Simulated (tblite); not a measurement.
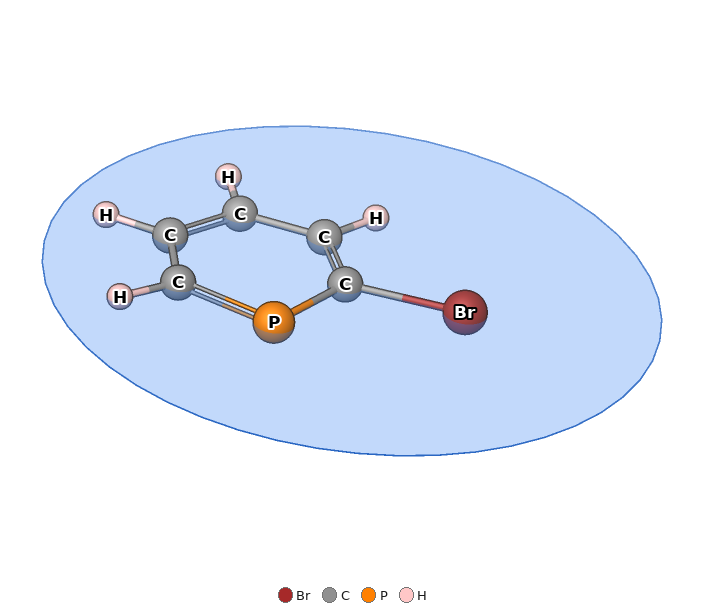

All proper rotation axes (lines) and mirror planes (discs) of the structure are drawn in. Depth is shown by fading: the farther an atom, the more it takes the colour of the background. The computed structure is the end point of a GFN2-xTB optimisation. A GFN2-xTB frequency run at this geometry shows a minimum.

**Name the symmetry elements and the point group.**

It has 1 mirror plane. Point group Cs. The group has 2 operations. The geometry is achiral, and symmetry allows a dipole moment.
